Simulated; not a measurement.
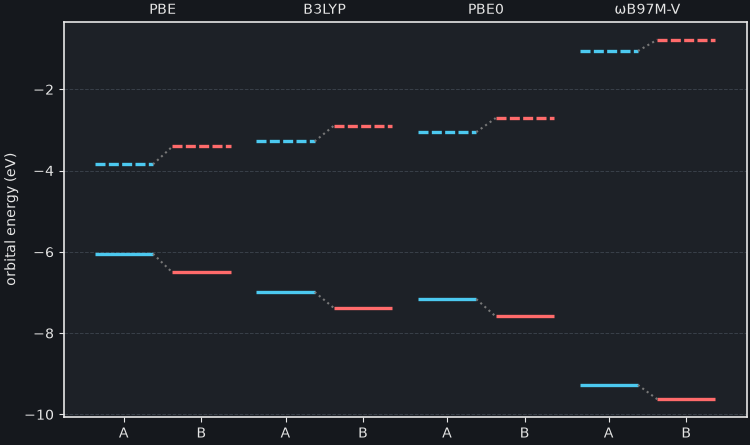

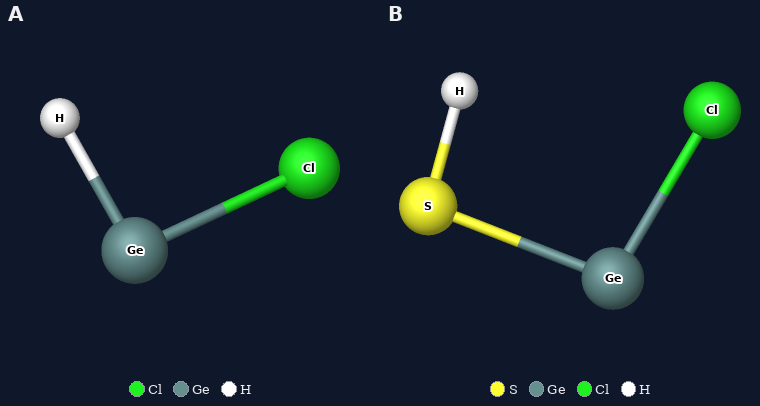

One change: A, GeHCl (SMILES [Cl][GeH]), becomes B, GeHSCl (SMILES [SH][Ge][Cl]). H on Ge is replaced by SH. HOMO (solid) and LUMO (dashed) computed in def2-TZVPP at PBE0-D4/def2-TZVP geometries, both minima by their frequencies, gas phase.

Question: What does the change do to HOMO and LUMO?

Answer: PBE: the HOMO falls by 0.46 eV, the LUMO rises by 0.44 eV, and the separation goes from 2.20 to 3.10 eV. B3LYP: the HOMO falls by 0.40 eV, the LUMO rises by 0.39 eV, and the separation goes from 3.71 to 4.49 eV. PBE0: the HOMO falls by 0.43 eV, the LUMO rises by 0.35 eV, and the separation goes from 4.11 to 4.88 eV. ωB97M-V: the HOMO falls by 0.35 eV, the LUMO rises by 0.28 eV, and the separation goes from 8.22 to 8.85 eV.

Question: Do the functionals agree on the effect?

Answer: They agree on the direction for both levels; the HOMO shift lies between −0.46 and −0.35 eV and the LUMO shift between 0.28 and 0.44 eV, while the separations themselves differ by up to 6.0 eV between functionals.
